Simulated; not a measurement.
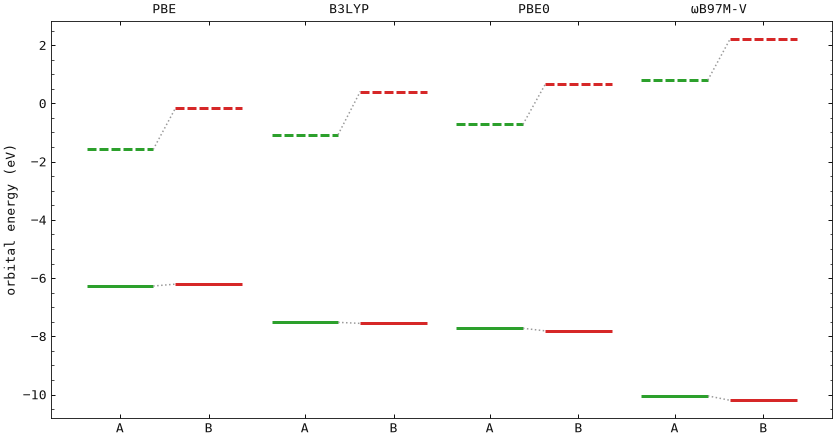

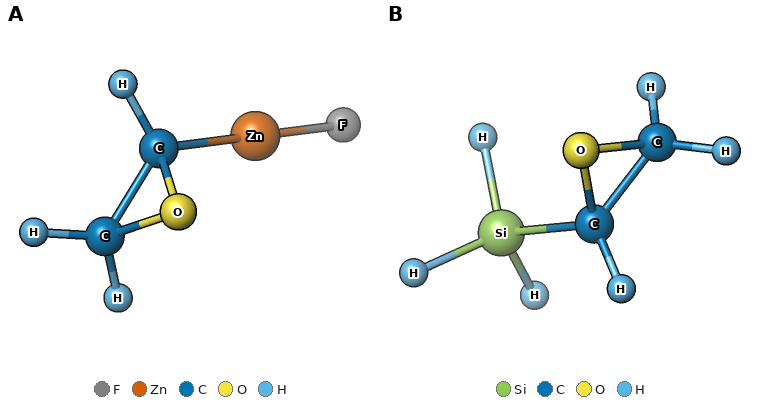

One change: A, C₂H₃FOZn (SMILES [F][Zn][C@H]1CO1), becomes B, C₂H₆OSi (SMILES [SiH3][C@H]1CO1). ZnF (bound through Zn) on C is replaced by SiH₃. HOMO (solid) and LUMO (dashed) computed in def2-TZVPP at PBE0-D4/def2-TZVP geometries, both minima by their frequencies, gas phase. Empty levels above zero depend strongly on the basis.

### What does the change do to HOMO and LUMO?

PBE: the HOMO rises by 0.06 eV, the LUMO rises by 1.42 eV, and the separation goes from 4.69 to 6.04 eV. B3LYP: the HOMO falls by 0.04 eV, the LUMO rises by 1.48 eV, and the separation goes from 6.45 to 7.96 eV. PBE0: the HOMO falls by 0.09 eV, the LUMO rises by 1.37 eV, and the separation goes from 7.00 to 8.46 eV. ωB97M-V: the HOMO falls by 0.15 eV, the LUMO rises by 1.41 eV, and the separation goes from 10.85 to 12.41 eV.

### Do the functionals agree on the effect?

Not on every direction; the HOMO shift lies between −0.15 and 0.06 eV and the LUMO shift between 1.37 and 1.48 eV, while the separations themselves differ by up to 6.4 eV between functionals.

Caveats: one conformer of each flexible molecule.
